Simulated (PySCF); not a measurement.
**C5HCoO5 (SMILES O=[CH][Co](<-[C-]#[O+])(<-[C-]#[O+])(<-[C-]#[O+])<-[C-]#[O+]): density, localisation and related maps**

```yaml
atoms:
  - { symbol: Co, position_ang: [-0.0237, -0.0451, -0.2956] }
  - { symbol: C, position_ang: [0.2244, 0.2152, 1.6625] }
  - { symbol: O, position_ang: [-0.3224, -0.4032, 2.5220] }
  - { symbol: H, position_ang: [0.9473, 1.0320, 1.9276] }
  - { symbol: C, position_ang: [-0.2314, -0.2033, -2.0817] }
  - { symbol: O, position_ang: [-0.3653, -0.2994, -3.2066] }
  - { symbol: C, position_ang: [1.7474, -0.2625, -0.3194] }
  - { symbol: O, position_ang: [2.8792, -0.4031, -0.3169] }
  - { symbol: C, position_ang: [-0.7768, 1.5665, -0.1911] }
  - { symbol: O, position_ang: [-1.2607, 2.5967, -0.1149] }
  - { symbol: C, position_ang: [-1.0348, -1.4849, 0.1021] }
  - { symbol: O, position_ang: [-1.6677, -2.3916, 0.3630] }
```

Geometry: PBE0-D3(BJ)/def2-SVP.

The calculation used PySCF 2.14.0, B3LYP/def2-SVPD, SCF density, gas phase.

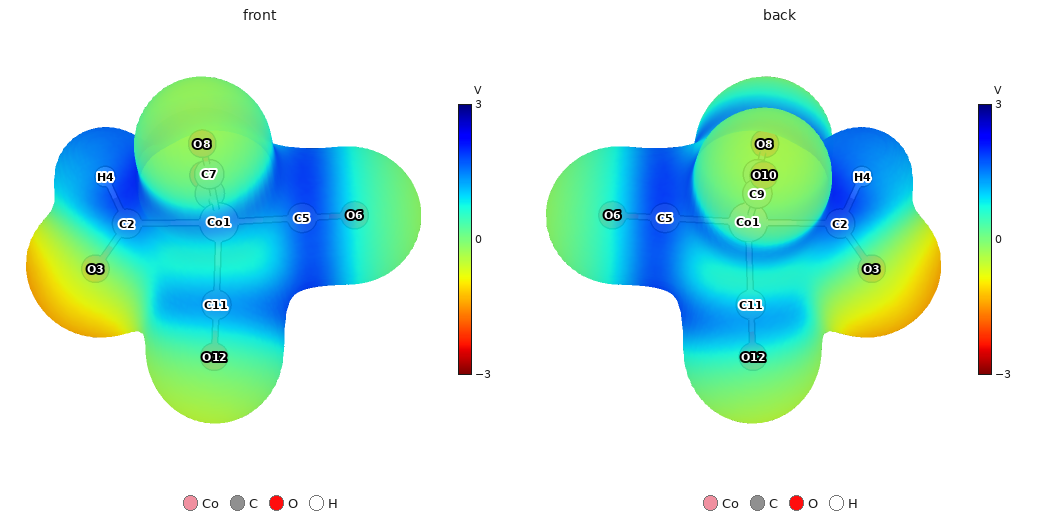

Figure 1. The electrostatic potential painted on the density surface at 0.004 e/bohr³, seen from the front and from behind; red is negative and blue positive.

> Describe the electrostatic potential map.

The most negative region (about −1.4 V, or −32 kcal/mol for a unit charge) lies over O3, the most positive (about +2.0 V, or +46 kcal/mol for a unit charge) over C2, C7 and C9. O3 is a likely acceptor of a hydrogen bond.

> How polar is the molecule by this calculation?

Its dipole moment is 2.05 D.

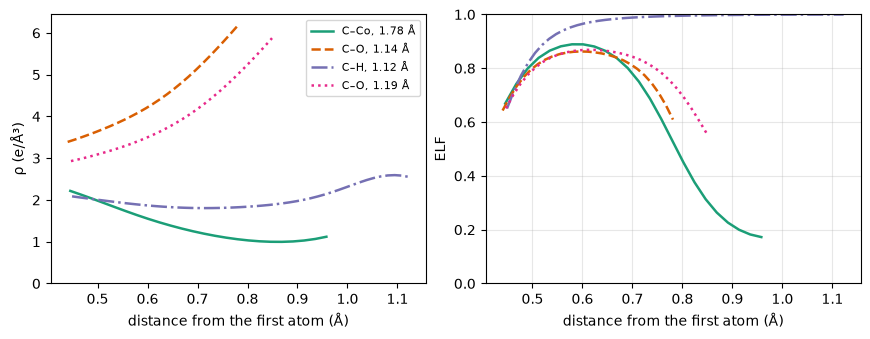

Figure 2. Electron density and electron localisation function along straight lines between neighbouring atoms. The curves leave out the atomic cores.

> Compare the contacts.

C–Co (1.78 Å): ρ at the midpoint is about 1 e/Å³; the ELF peaks at about 0.90 in the valence shell of C, 0.6 Å from its nucleus, and is about 0.25 at the midpoint.
C–O (1.14 Å): ρ is about 4 e/Å³ halfway; the ELF peaks at about 0.85 between the atoms (a multiple bond).
C–H (1.12 Å): the density is about 1.9 e/Å³ at the midpoint; the ELF climbs to about 1 towards the hydrogen, as it does in any bond to H: an ordinary covalent bond to hydrogen.
C–O (1.19 Å): ρ at the midpoint is about 3.5 e/Å³; the ELF peaks at about 0.85 between the atoms: a multiple bond.

Timing: the TDDFT B3LYP/def2-SVPD run behind this (12 atoms in its input) needed 1.8 min (wall time) on one thread of Arm Neoverse V1, with a peak memory of 1.3 GiB. The host was shared with other jobs, which can slow a run.
